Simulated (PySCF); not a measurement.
## Electronic structure of C7H11N (SMILES C=CC(=C)C(=C)CN) in real space

The calculation's input:

```
{"job": {"kind": "nmr", "xc": "PBE0", "basis": "pcSseg-1", "pop": false}, "charge": 0, "multiplicity": 1}
C     -2.463600    -0.840400     1.064500
C     -2.174700    -0.851500    -0.193800
C     -0.839300    -0.796600    -0.779300
C     -0.702100    -0.641900    -2.095400
C      0.322300    -0.962100     0.076900
C      0.838300    -2.123800     0.546800
C      1.121300     0.256600     0.409600
N      2.431900    -0.007200     0.897900
H     -3.427000    -0.834600     1.456200
H     -1.645000    -0.870400     1.709200
H     -2.933700    -0.842300    -0.975200
H     -1.498400    -0.792500    -2.725900
H      0.178900    -0.425300    -2.580900
H      0.491600    -3.121900     0.322100
H      1.647400    -2.182800     1.266600
H      1.012700     0.812400    -0.565800
H      0.610900     0.768100     1.254900
H      2.929500    -0.688700     0.308200
H      2.983200     0.816000     0.982100
```

Command:

```sh
OMP_NUM_THREADS=1 python probes_run.py task.json out
```

Geometry: GFN2-xTB, MD frame at 250 fs, 400 K.

Computed with PySCF, PBE0/pcSseg-1, SCF density, gas phase, non-relativistic.

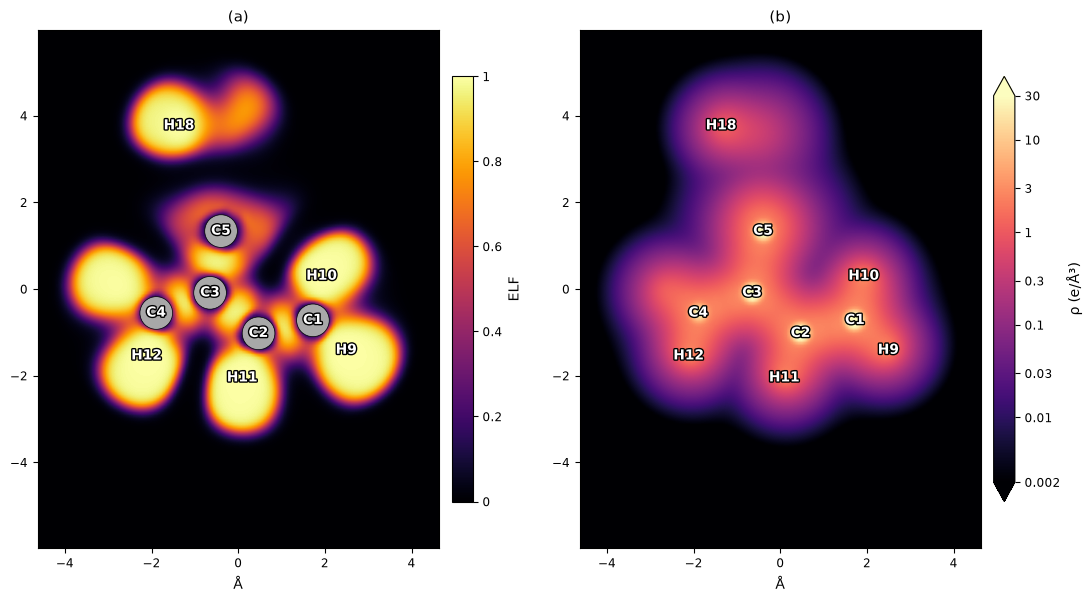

Figure 1. (a) ELF; (b) total electron density on the plane of atoms H9, C1 and H10. Grey discs cover the atomic cores in the ELF map.

**What do the fields say about this system?**

The plane passes through C and H nuclei. C–C (1.29 Å): ρ is about 2.5 e/Å³ halfway; the ELF peaks at about 0.95 between the atoms; a multiple bond. C–C (1.33 Å): ρ at the midpoint is about 2.3 e/Å³; the ELF peaks at about 0.95 between the atoms; a multiple bond. C–C (1.45 Å): ρ at the midpoint is about 1.9 e/Å³; the ELF peaks at about 0.95 between the atoms (a covalent bond). C–H (1.03 Å): ρ at the midpoint is about 2.2 e/Å³; the ELF climbs to about 1 towards the hydrogen, as it does in any bond to H: a covalent bond by its length.

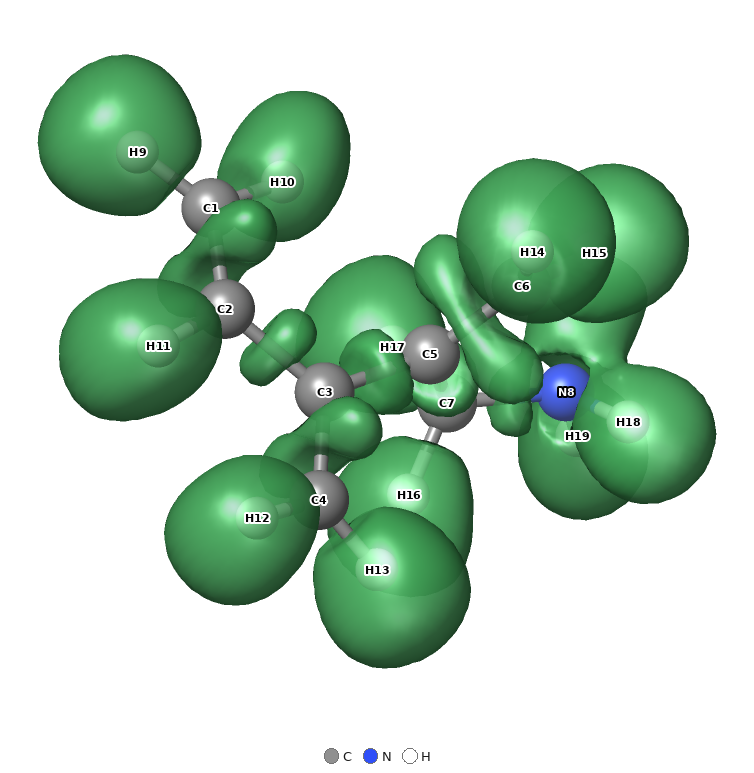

Figure 2. Isosurface of the electron localisation function at 0.8 (green), seen at a tilt. Core shells and regions of very low density are left out.

**Describe the localisation domains.**

At this value the surface marks out six regions between bonded C–C atoms (shared pairs), nine regions around hydrogen nuclei and one joined region spread over several atoms (H, N), in which their bonds and any lone pairs are merged.


 C–N (1.42 Å): the ELF peaks at about 0.95 between the atoms: a covalent bond.

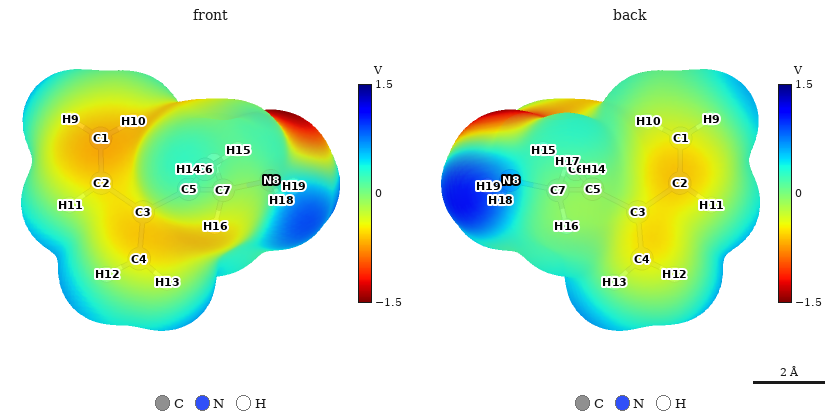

Figure 3. The molecular electrostatic potential painted on the density surface at 0.001 e/bohr³, seen from the front and from behind; red is negative and blue positive.

**Where is the surface potential most negative and most positive?**

The most negative region (about −1.4 V) lies over N8, the most positive (about +1.1 V) over H19. N8 is a likely acceptor of a hydrogen bond.

**What dipole moment does the calculation give?**

Its dipole moment is 1.28 D.

Timing: the PBE0/pcSseg-1 NMR shielding run behind this (19 atoms in its input) needed 35 s (wall time) on one thread of Arm Neoverse V1, with a peak memory of 1 GiB. The host was shared, so the time is rough.
